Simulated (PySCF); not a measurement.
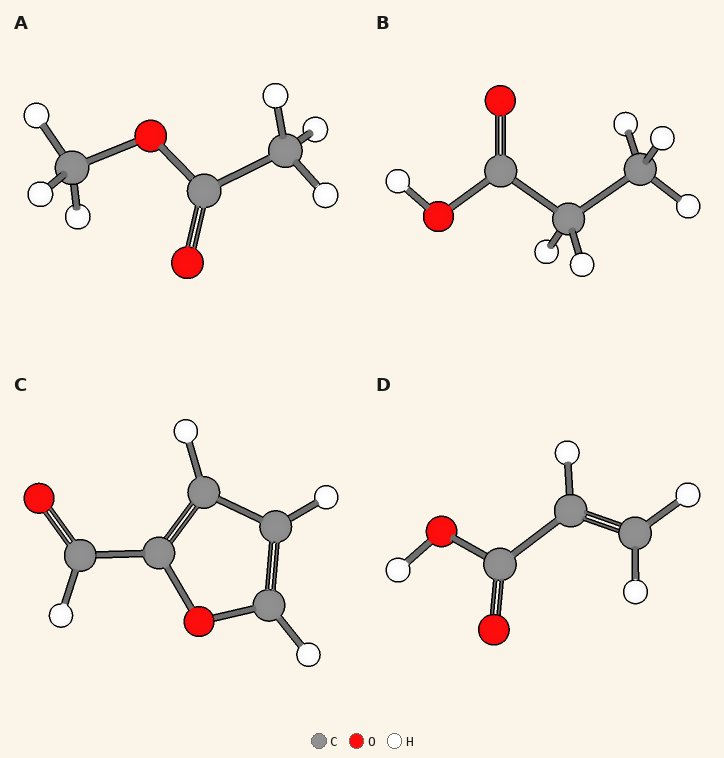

Simulated data, not a measurement (program: PySCF).

Match each picture to its SMILES.
(1) C=CC(=O)O
(2) CCC(=O)O
(3) COC(C)=O
(4) O=Cc1ccco1

Answer. A is (3), B is (2), C is (4), D is (1).

Time and hardware: 4 timed runs behind this (inputs of 9 to 11 atoms) took 17 to 33 s of wall time each, on one thread (processor not recorded).
